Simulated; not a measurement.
## Molecular dynamics, with input and output: WH₃ClF₂ (part 1 of 3)

- system: WH₃ClF₂
- method: RKS B3LYP-D4/def2-SVP

It belongs to a series of runs on one base structure; here: dynamics from the highest image of the converged band. Figures and captions count atoms from 1; the log counts them from 0 in places.

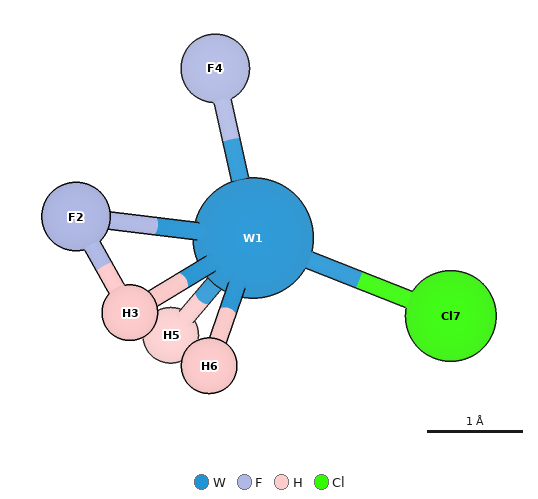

The input geometry (ball-and-stick view, seen at a tilt; atoms are numbered from 1 in the order of the input). Sticks mark near contacts. Bond lengths as drawn: Cl–W 2.24 Å, F–H 1.18 Å, F–W 1.85 to 2.14 Å and H–W 1.68 to 1.96 Å.

Input
```yaml
crystal:
  periodic: [false, false, false]
  atoms:
    - { symbol: W, position_ang: [-0.019244, 0.395664, -0.359646] }
    - { symbol: F, position_ang: [0.734001, 0.196355, 1.638543] }
    - { symbol: H, position_ang: [0.799707, -0.779434, 0.982245] }
    - { symbol: F, position_ang: [0.041948, 2.152673, 0.220385] }
    - { symbol: H, position_ang: [-1.348249, -0.435551, 0.233163] }
    - { symbol: H, position_ang: [0.718028, -1.22095, 0.078518] }
    - { symbol: Cl, position_ang: [0.013408, -0.178756, -2.523707] }
basis:
  gaussian: { orbitals: def2-SVP }
hamiltonian:
  xc: b3lyp
  dispersion: d4
md:
  timestep: 0.5
  n_steps: 200
  ensemble: nve
  temperature: 100.0
  initial_velocities: maxwell_boltzmann
  seed: 6920
```

Run on 2 threads of Arm Neoverse V1, 24 GiB of memory available, shared host.

Command:
```bash
dft run input.yaml --threads 2 --pin off --max-ram 3072MiB --backend cpu --events-out ev --progress --plain --runs-dir out
```

What the program printed
```
Engine: dft, aarch64-unknown-linux-gnu
Functional definition: B3LYP
  parameter a0 = 0.2
  parameter ax = 0.72
  parameter ac = 0.81
  exchange = (1 - a0 - ax)*slater_x + ax*b88_x + a0*exact_x
  correlation = (1 - ac)*vwn_rpa_c + ac*lyp_c
965 factors; integrals over basis functions are off by at most 3.7e-4 eV
mean field evaluation 1: about -19821.2621 eV, gradient 4.2e1 eV
mean field evaluation 2: about -19804.3211 eV, gradient 1.1e2 eV
mean field evaluation 4: about -19824.1612 eV, gradient 6.4e0 eV
mean field evaluation 8: about -19824.2925 eV, gradient 3.7e-1 eV
mean field evaluation 16: about -19824.2933 eV, gradient 2.2e-3 eV
mean field -19824.29331613 eV, -728.5293419793 hartree, gradient 6.5e-5 eV, S^2 0.000000; 0 other end points of the search recorded, 0 dependent functions left out
the calculation of the forces begins
reference -19824.29360093 eV, -728.5293524452 hartree; 26, 26 occupied and 67, 67 virtual orbitals, 965 factors
md step     0: t =     0.00 fs  T =   100.0 K  F+E_penalty+E_count = -19824.53417317 eV  E_kin = 0.064630 eV  conserved = -19824.46954317 eV  (35 SCF iters)
these checks for a lower state are left out or cut short: starts, cluster_reference, orbital_swaps, neighbouring_geometries, increment
965 factors; integrals over basis functions are off by at most 3.9e-4 eV
mean field -19824.29272287 eV, -728.5293201771 hartree, gradient 1.8e-5 eV, S^2 0.000000; 0 other end points of the search recorded, 0 dependent functions left out
the calculation of the forces begins
reference -19824.29300758 eV, -728.5293306401 hartree; 26, 26 occupied and 67, 67 virtual orbitals, 965 factors
md step     1: t =     0.50 fs  T =    99.2 K  F+E_penalty+E_count = -19824.53365332 eV  E_kin = 0.064116 eV  conserved = -19824.46953777 eV  (42 SCF iters, 7 dispersion substeps)
[... from here on the SCF iterations and repeated set-up lines of each step are left out, up to the last step ...]
md step     2: t =     1.00 fs  T =    96.5 K  F+E_penalty+E_count = -19824.53187208 eV  E_kin = 0.062348 eV  conserved = -19824.46952407 eV  (42 SCF iters, 7 dispersion substeps)
md step     3: t =     1.50 fs  T =    92.1 K  F+E_penalty+E_count = -19824.52903938 eV  E_kin = 0.059535 eV  conserved = -19824.46950421 eV  (41 SCF iters, 7 dispersion substeps)
md step     4: t =     2.00 fs  T =    86.6 K  F+E_penalty+E_count = -19824.52546470 eV  E_kin = 0.055984 eV  conserved = -19824.46948070 eV  (40 SCF iters, 7 dispersion substeps)
md step     5: t =     2.50 fs  T =    80.6 K  F+E_penalty+E_count = -19824.52151709 eV  E_kin = 0.052061 eV  conserved = -19824.46945635 eV  (40 SCF iters, 7 dispersion substeps)
md step     6: t =     3.00 fs  T =    74.5 K  F+E_penalty+E_count = -19824.51758048 eV  E_kin = 0.048147 eV  conserved = -19824.46943372 eV  (39 SCF iters, 7 dispersion substeps)
md step     7: t =     3.50 fs  T =    69.0 K  F+E_penalty+E_count = -19824.51401055 eV  E_kin = 0.044595 eV  conserved = -19824.46941553 eV  (40 SCF iters, 7 dispersion substeps)
md step     8: t =     4.00 fs  T =    64.5 K  F+E_penalty+E_count = -19824.51109528 eV  E_kin = 0.041692 eV  conserved = -19824.46940356 eV  (39 SCF iters, 7 dispersion substeps)
md step     9: t =     4.50 fs  T =    61.3 K  F+E_penalty+E_count = -19824.50902571 eV  E_kin = 0.039627 eV  conserved = -19824.46939880 eV  (40 SCF iters, 7 dispersion substeps)
md step    10: t =     5.00 fs  T =    59.5 K  F+E_penalty+E_count = -19824.50787826 eV  E_kin = 0.038477 eV  conserved = -19824.46940161 eV  (39 SCF iters, 7 dispersion substeps)
md step    11: t =     5.50 fs  T =    59.1 K  F+E_penalty+E_count = -19824.50760914 eV  E_kin = 0.038198 eV  conserved = -19824.46941101 eV  (40 SCF iters, 7 dispersion substeps)
md step    12: t =     6.00 fs  T =    59.8 K  F+E_penalty+E_count = -19824.50806469 eV  E_kin = 0.038638 eV  conserved = -19824.46942652 eV  (40 SCF iters, 7 dispersion substeps)
md step    13: t =     6.50 fs  T =    61.2 K  F+E_penalty+E_count = -19824.50899973 eV  E_kin = 0.039554 eV  conserved = -19824.46944580 eV  (39 SCF iters, 7 dispersion substeps)
md step    14: t =     7.00 fs  T =    62.9 K  F+E_penalty+E_count = -19824.51011012 eV  E_kin = 0.040644 eV  conserved = -19824.46946646 eV  (40 SCF iters, 7 dispersion substeps)
md step    15: t =     7.50 fs  T =    64.3 K  F+E_penalty+E_count = -19824.51107059 eV  E_kin = 0.041585 eV  conserved = -19824.46948608 eV  (39 SCF iters, 7 dispersion substeps)
md step    16: t =     8.00 fs  T =    65.1 K  F+E_penalty+E_count = -19824.51157529 eV  E_kin = 0.042073 eV  conserved = -19824.46950203 eV  (39 SCF iters, 7 dispersion substeps)
md step    17: t =     8.50 fs  T =    64.8 K  F+E_penalty+E_count = -19824.51137747 eV  E_kin = 0.041865 eV  conserved = -19824.46951204 eV  (35 SCF iters, 7 dispersion substeps)
md step    18: t =     9.00 fs  T =    63.1 K  F+E_penalty+E_count = -19824.51032301 eV  E_kin = 0.040808 eV  conserved = -19824.46951492 eV  (39 SCF iters, 7 dispersion substeps)
md step    19: t =     9.50 fs  T =    60.1 K  F+E_penalty+E_count = -19824.50837176 eV  E_kin = 0.038862 eV  conserved = -19824.46950999 eV  (40 SCF iters, 7 dispersion substeps)
md step    20: t =    10.00 fs  T =    55.9 K  F+E_penalty+E_count = -19824.50560616 eV  E_kin = 0.036108 eV  conserved = -19824.46949786 eV  (39 SCF iters, 7 dispersion substeps)
md step    21: t =    10.50 fs  T =    50.7 K  F+E_penalty+E_count = -19824.50222259 eV  E_kin = 0.032743 eV  conserved = -19824.46947996 eV  (39 SCF iters, 7 dispersion substeps)
md step    22: t =    11.00 fs  T =    44.9 K  F+E_penalty+E_count = -19824.49850771 eV  E_kin = 0.029049 eV  conserved = -19824.46945865 eV  (40 SCF iters, 7 dispersion substeps)
md step    23: t =    11.50 fs  T =    39.2 K  F+E_penalty+E_count = -19824.49480165 eV  E_kin = 0.025365 eV  conserved = -19824.46943674 eV  (39 SCF iters, 7 dispersion substeps)
md step    24: t =    12.00 fs  T =    34.1 K  F+E_penalty+E_count = -19824.49145357 eV  E_kin = 0.022036 eV  conserved = -19824.46941708 eV  (32 SCF iters, 7 dispersion substeps)
md step    25: t =    12.50 fs  T =    30.0 K  F+E_penalty+E_count = -19824.48877618 eV  E_kin = 0.019374 eV  conserved = -19824.46940228 eV  (34 SCF iters, 7 dispersion substeps)
md step    26: t =    13.00 fs  T =    27.2 K  F+E_penalty+E_count = -19824.48700551 eV  E_kin = 0.017611 eV  conserved = -19824.46939409 eV  (41 SCF iters, 7 dispersion substeps)
md step    27: t =    13.50 fs  T =    26.1 K  F+E_penalty+E_count = -19824.48627237 eV  E_kin = 0.016879 eV  conserved = -19824.46939337 eV  (41 SCF iters, 7 dispersion substeps)
md step    28: t =    14.00 fs  T =    26.6 K  F+E_penalty+E_count = -19824.48658879 eV  E_kin = 0.017189 eV  conserved = -19824.46939992 eV  (42 SCF iters, 7 dispersion substeps)
md step    29: t =    14.50 fs  T =    28.5 K  F+E_penalty+E_count = -19824.48785074 eV  E_kin = 0.018438 eV  conserved = -19824.46941258 eV  (41 SCF iters, 7 dispersion substeps)
md step    30: t =    15.00 fs  T =    31.6 K  F+E_penalty+E_count = -19824.48985593 eV  E_kin = 0.020426 eV  conserved = -19824.46942949 eV  (41 SCF iters, 7 dispersion substeps)
md step    31: t =    15.50 fs  T =    35.4 K  F+E_penalty+E_count = -19824.49233340 eV  E_kin = 0.022885 eV  conserved = -19824.46944829 eV  (42 SCF iters, 7 dispersion substeps)
md step    32: t =    16.00 fs  T =    39.5 K  F+E_penalty+E_count = -19824.49498046 eV  E_kin = 0.025514 eV  conserved = -19824.46946652 eV  (40 SCF iters, 7 dispersion substeps)
md step    33: t =    16.50 fs  T =    43.4 K  F+E_penalty+E_count = -19824.49750196 eV  E_kin = 0.028020 eV  conserved = -19824.46948187 eV  (39 SCF iters, 7 dispersion substeps)
md step    34: t =    17.00 fs  T =    46.7 K  F+E_penalty+E_count = -19824.49964685 eV  E_kin = 0.030154 eV  conserved = -19824.46949252 eV  (39 SCF iters, 7 dispersion substeps)
md step    35: t =    17.50 fs  T =    49.1 K  F+E_penalty+E_count = -19824.50123747 eV  E_kin = 0.031740 eV  conserved = -19824.46949731 eV  (35 SCF iters, 7 dispersion substeps)
md step    36: t =    18.00 fs  T =    50.6 K  F+E_penalty+E_count = -19824.50218806 eV  E_kin = 0.032692 eV  conserved = -19824.46949591 eV  (39 SCF iters, 7 dispersion substeps)
md step    37: t =    18.50 fs  T =    51.1 K  F+E_penalty+E_count = -19824.50251086 eV  E_kin = 0.033022 eV  conserved = -19824.46948917 eV  (40 SCF iters, 7 dispersion substeps)
md step    38: t =    19.00 fs  T =    50.8 K  F+E_penalty+E_count = -19824.50230764 eV  E_kin = 0.032830 eV  conserved = -19824.46947754 eV  (40 SCF iters, 7 dispersion substeps)
md step    39: t =    19.50 fs  T =    50.0 K  F+E_penalty+E_count = -19824.50175354 eV  E_kin = 0.032291 eV  conserved = -19824.46946286 eV  (42 SCF iters, 7 dispersion substeps)
md step    40: t =    20.00 fs  T =    48.9 K  F+E_penalty+E_count = -19824.50107038 eV  E_kin = 0.031623 eV  conserved = -19824.46944725 eV  (41 SCF iters, 7 dispersion substeps)
md step    41: t =    20.50 fs  T =    48.1 K  F+E_penalty+E_count = -19824.50049709 eV  E_kin = 0.031065 eV  conserved = -19824.46943250 eV  (41 SCF iters, 7 dispersion substeps)
md step    42: t =    21.00 fs  T =    47.7 K  F+E_penalty+E_count = -19824.50026137 eV  E_kin = 0.030841 eV  conserved = -19824.46942004 eV  (42 SCF iters, 7 dispersion substeps)
md step    43: t =    21.50 fs  T =    48.2 K  F+E_penalty+E_count = -19824.50055557 eV  E_kin = 0.031145 eV  conserved = -19824.46941107 eV  (41 SCF iters, 7 dispersion substeps)
md step    44: t =    22.00 fs  T =    49.7 K  F+E_penalty+E_count = -19824.50151823 eV  E_kin = 0.032112 eV  conserved = -19824.46940625 eV  (41 SCF iters, 7 dispersion substeps)
md step    45: t =    22.50 fs  T =    52.3 K  F+E_penalty+E_count = -19824.50322293 eV  E_kin = 0.033817 eV  conserved = -19824.46940591 eV  (41 SCF iters, 7 dispersion substeps)
md step    46: t =    23.00 fs  T =    56.1 K  F+E_penalty+E_count = -19824.50567328 eV  E_kin = 0.036263 eV  conserved = -19824.46941010 eV  (42 SCF iters, 7 dispersion substeps)
md step    47: t =    23.50 fs  T =    60.9 K  F+E_penalty+E_count = -19824.50880269 eV  E_kin = 0.039384 eV  conserved = -19824.46941866 eV  (42 SCF iters, 7 dispersion substeps)
md step    48: t =    24.00 fs  T =    66.6 K  F+E_penalty+E_count = -19824.51247738 eV  E_kin = 0.043046 eV  conserved = -19824.46943131 eV  (42 SCF iters, 7 dispersion substeps)
md step    49: t =    24.50 fs  T =    72.8 K  F+E_penalty+E_count = -19824.51650216 eV  E_kin = 0.047054 eV  conserved = -19824.46944831 eV  (43 SCF iters, 7 dispersion substeps)
md step    50: t =    25.00 fs  T =    79.2 K  F+E_penalty+E_count = -19824.52062666 eV  E_kin = 0.051157 eV  conserved = -19824.46946942 eV  (42 SCF iters, 7 dispersion substeps)
md step    51: t =    25.50 fs  T =    85.2 K  F+E_penalty+E_count = -19824.52455572 eV  E_kin = 0.055063 eV  conserved = -19824.46949310 eV  (42 SCF iters, 7 dispersion substeps)
md step    52: t =    26.00 fs  T =    90.4 K  F+E_penalty+E_count = -19824.52796927 eV  E_kin = 0.058451 eV  conserved = -19824.46951785 eV  (36 SCF iters, 7 dispersion substeps)
md step    53: t =    26.50 fs  T =    94.4 K  F+E_penalty+E_count = -19824.53055241 eV  E_kin = 0.061012 eV  conserved = -19824.46954039 eV  (41 SCF iters, 7 dispersion substeps)
md step    54: t =    27.00 fs  T =    96.7 K  F+E_penalty+E_count = -19824.53204957 eV  E_kin = 0.062495 eV  conserved = -19824.46955464 eV  (43 SCF iters, 7 dispersion substeps)
md step    55: t =    27.50 fs  T =    97.2 K  F+E_penalty+E_count = -19824.53235182 eV  E_kin = 0.062799 eV  conserved = -19824.46955319 eV  (43 SCF iters, 7 dispersion substeps)
md step    56: t =    28.00 fs  T =    96.1 K  F+E_penalty+E_count = -19824.53160853 eV  E_kin = 0.062079 eV  conserved = -19824.46952917 eV  (42 SCF iters, 7 dispersion substeps)
md step    57: t =    28.50 fs  T =    94.1 K  F+E_penalty+E_count = -19824.53032775 eV  E_kin = 0.060848 eV  conserved = -19824.46947965 eV  (42 SCF iters, 7 dispersion substeps)
md step    58: t =    29.00 fs  T =    92.8 K  F+E_penalty+E_count = -19824.52940150 eV  E_kin = 0.059990 eV  conserved = -19824.46941146 eV  (41 SCF iters, 7 dispersion substeps)
md step    59: t =    29.50 fs  T =    93.8 K  F+E_penalty+E_count = -19824.52998057 eV  E_kin = 0.060637 eV  conserved = -19824.46934332 eV  (41 SCF iters, 7 dispersion substeps)
md step    60: t =    30.00 fs  T =    98.8 K  F+E_penalty+E_count = -19824.53317317 eV  E_kin = 0.063872 eV  conserved = -19824.46930146 eV  (42 SCF iters, 7 dispersion substeps)
md step    61: t =    30.50 fs  T =   108.8 K  F+E_penalty+E_count = -19824.53964420 eV  E_kin = 0.070337 eV  conserved = -19824.46930707 eV  (41 SCF iters, 7 dispersion substeps)
md step    62: t =    31.00 fs  T =   123.7 K  F+E_penalty+E_count = -19824.54930128 eV  E_kin = 0.079938 eV  conserved = -19824.46936338 eV  (42 SCF iters, 7 dispersion substeps)
md step    63: t =    31.50 fs  T =   142.1 K  F+E_penalty+E_count = -19824.56125909 eV  E_kin = 0.091808 eV  conserved = -19824.46945081 eV  (41 SCF iters, 7 dispersion substeps)
md step    64: t =    32.00 fs  T =   161.9 K  F+E_penalty+E_count = -19824.57414125 eV  E_kin = 0.104604 eV  conserved = -19824.46953697 eV  (42 SCF iters, 7 dispersion substeps)
md step    65: t =    32.50 fs  T =   181.0 K  F+E_penalty+E_count = -19824.58658155 eV  E_kin = 0.116990 eV  conserved = -19824.46959199 eV  (42 SCF iters, 7 dispersion substeps)
md step    66: t =    33.00 fs  T =   198.2 K  F+E_penalty+E_count = -19824.59769107 eV  E_kin = 0.128091 eV  conserved = -19824.46960045 eV  (42 SCF iters, 7 dispersion substeps)
md step    67: t =    33.50 fs  T =   213.1 K  F+E_penalty+E_count = -19824.60730837 eV  E_kin = 0.137745 eV  conserved = -19824.46956358 eV  (42 SCF iters, 9 dispersion substeps)
md step    68: t =    34.00 fs  T =   226.7 K  F+E_penalty+E_count = -19824.61598574 eV  E_kin = 0.146490 eV  conserved = -19824.46949589 eV  (41 SCF iters, 9 dispersion substeps)
md step    69: t =    34.50 fs  T =   240.4 K  F+E_penalty+E_count = -19824.62476851 eV  E_kin = 0.155350 eV  conserved = -19824.46941817 eV  (42 SCF iters, 9 dispersion substeps)
md step    70: t =    35.00 fs  T =   256.1 K  F+E_penalty+E_count = -19824.63486695 eV  E_kin = 0.165514 eV  conserved = -19824.46935268 eV  (35 SCF iters, 9 dispersion substeps)
md step    71: t =    35.50 fs  T =   275.4 K  F+E_penalty+E_count = -19824.64730234 eV  E_kin = 0.177982 eV  conserved = -19824.46932006 eV  (41 SCF iters, 9 dispersion substeps)
md step    72: t =    36.00 fs  T =   299.0 K  F+E_penalty+E_count = -19824.66258289 eV  E_kin = 0.193247 eV  conserved = -19824.46933607 eV  (41 SCF iters, 9 dispersion substeps)
md step    73: t =    36.50 fs  T =   326.6 K  F+E_penalty+E_count = -19824.68046270 eV  E_kin = 0.211055 eV  conserved = -19824.46940809 eV  (43 SCF iters, 9 dispersion substeps)
md step    74: t =    37.00 fs  T =   356.4 K  F+E_penalty+E_count = -19824.69985621 eV  E_kin = 0.230331 eV  conserved = -19824.46952535 eV  (42 SCF iters, 9 dispersion substeps)
md step    75: t =    37.50 fs  T =   385.9 K  F+E_penalty+E_count = -19824.71903161 eV  E_kin = 0.249379 eV  conserved = -19824.46965276 eV  (42 SCF iters, 9 dispersion substeps)
md step    76: t =    38.00 fs  T =   412.3 K  F+E_penalty+E_count = -19824.73618279 eV  E_kin = 0.266452 eV  conserved = -19824.46973091 eV  (42 SCF iters, 11 dispersion substeps)
md step    77: t =    38.50 fs  T =   434.2 K  F+E_penalty+E_count = -19824.75034102 eV  E_kin = 0.280642 eV  conserved = -19824.46969857 eV  (43 SCF iters, 11 dispersion substeps)
md step    78: t =    39.00 fs  T =   452.9 K  F+E_penalty+E_count = -19824.76225264 eV  E_kin = 0.292712 eV  conserved = -19824.46954093 eV  (43 SCF iters, 11 dispersion substeps)
md step    79: t =    39.50 fs  T =   472.2 K  F+E_penalty+E_count = -19824.77450680 eV  E_kin = 0.305174 eV  conserved = -19824.46933263 eV  (44 SCF iters, 11 dispersion substeps)
md step    80: t =    40.00 fs  T =   496.9 K  F+E_penalty+E_count = -19824.79034264 eV  E_kin = 0.321129 eV  conserved = -19824.46921347 eV  (42 SCF iters, 11 dispersion substeps)
md step    81: t =    40.50 fs  T =   529.6 K  F+E_penalty+E_count = -19824.81156717 eV  E_kin = 0.342286 eV  conserved = -19824.46928080 eV  (41 SCF iters, 11 dispersion substeps)
md step    82: t =    41.00 fs  T =   568.9 K  F+E_penalty+E_count = -19824.83715319 eV  E_kin = 0.367657 eV  conserved = -19824.46949571 eV  (44 SCF iters, 11 dispersion substeps)
md step    83: t =    41.50 fs  T =   609.8 K  F+E_penalty+E_count = -19824.86383371 eV  E_kin = 0.394120 eV  conserved = -19824.46971391 eV  (44 SCF iters, 11 dispersion substeps)
md step    84: t =    42.00 fs  T =   647.4 K  F+E_penalty+E_count = -19824.88824784 eV  E_kin = 0.418441 eV  conserved = -19824.46980672 eV  (43 SCF iters, 11 dispersion substeps)
md step    85: t =    42.50 fs  T =   679.5 K  F+E_penalty+E_count = -19824.90890434 eV  E_kin = 0.439161 eV  conserved = -19824.46974301 eV  (43 SCF iters, 11 dispersion substeps)
md step    86: t =    43.00 fs  T =   707.3 K  F+E_penalty+E_count = -19824.92672301 eV  E_kin = 0.457144 eV  conserved = -19824.46957888 eV  (43 SCF iters, 11 dispersion substeps)
md step    87: t =    43.50 fs  T =   734.7 K  F+E_penalty+E_count = -19824.94422356 eV  E_kin = 0.474820 eV  conserved = -19824.46940354 eV  (36 SCF iters, 13 dispersion substeps)
md step    88: t =    44.00 fs  T =   765.7 K  F+E_penalty+E_count = -19824.96414420 eV  E_kin = 0.494850 eV  conserved = -19824.46929466 eV  (44 SCF iters, 13 dispersion substeps)
md step    89: t =    44.50 fs  T =   802.9 K  F+E_penalty+E_count = -19824.98820081 eV  E_kin = 0.518903 eV  conserved = -19824.46929797 eV  (42 SCF iters, 13 dispersion substeps)
md step    90: t =    45.00 fs  T =   846.3 K  F+E_penalty+E_count = -19825.01635329 eV  E_kin = 0.546933 eV  conserved = -19824.46942019 eV  (43 SCF iters, 13 dispersion substeps)
md step    91: t =    45.50 fs  T =   892.9 K  F+E_penalty+E_count = -19825.04671293 eV  E_kin = 0.577090 eV  conserved = -19824.46962330 eV  (42 SCF iters, 13 dispersion substeps)
md step    92: t =    46.00 fs  T =   938.2 K  F+E_penalty+E_count = -19825.07616926 eV  E_kin = 0.606346 eV  conserved = -19824.46982285 eV  (41 SCF iters, 13 dispersion substeps)
md step    93: t =    46.50 fs  T =   977.6 K  F+E_penalty+E_count = -19825.10173827 eV  E_kin = 0.631832 eV  conserved = -19824.46990625 eV  (42 SCF iters, 13 dispersion substeps)
md step    94: t =    47.00 fs  T =  1009.6 K  F+E_penalty+E_count = -19825.12227572 eV  E_kin = 0.652479 eV  conserved = -19824.46979660 eV  (43 SCF iters, 13 dispersion substeps)
md step    95: t =    47.50 fs  T =  1036.7 K  F+E_penalty+E_count = -19825.13955781 eV  E_kin = 0.670019 eV  conserved = -19824.46953896 eV  (41 SCF iters, 13 dispersion substeps)
md step    96: t =    48.00 fs  T =  1064.8 K  F+E_penalty+E_count = -19825.15749616 eV  E_kin = 0.688176 eV  conserved = -19824.46931971 eV  (43 SCF iters, 15 dispersion substeps)
md step    97: t =    48.50 fs  T =  1098.6 K  F+E_penalty+E_count = -19825.17935749 eV  E_kin = 0.710028 eV  conserved = -19824.46932985 eV  (42 SCF iters, 15 dispersion substeps)
md step    98: t =    49.00 fs  T =  1137.9 K  F+E_penalty+E_count = -19825.20500460 eV  E_kin = 0.735424 eV  conserved = -19824.46958053 eV  (44 SCF iters, 15 dispersion substeps)
md step    99: t =    49.50 fs  T =  1177.3 K  F+E_penalty+E_count = -19825.23076056 eV  E_kin = 0.760871 eV  conserved = -19824.46988978 eV  (43 SCF iters, 15 dispersion substeps)
md step   100: t =    50.00 fs  T =  1210.0 K  F+E_penalty+E_count = -19825.25207385 eV  E_kin = 0.782016 eV  conserved = -19824.47005743 eV  (44 SCF iters, 15 dispersion substeps)
md step   101: t =    50.50 fs  T =  1232.4 K  F+E_penalty+E_count = -19825.26650162 eV  E_kin = 0.796483 eV  conserved = -19824.47001905 eV  (44 SCF iters, 15 dispersion substeps)
```

Timing: the B3LYP-D4/def2-SVP dynamics run behind this (7 atoms in its input) needed 9.7 min (wall time) on 2 threads of Arm Neoverse V1. The machine was shared, so the time is rough. The program was a development build.
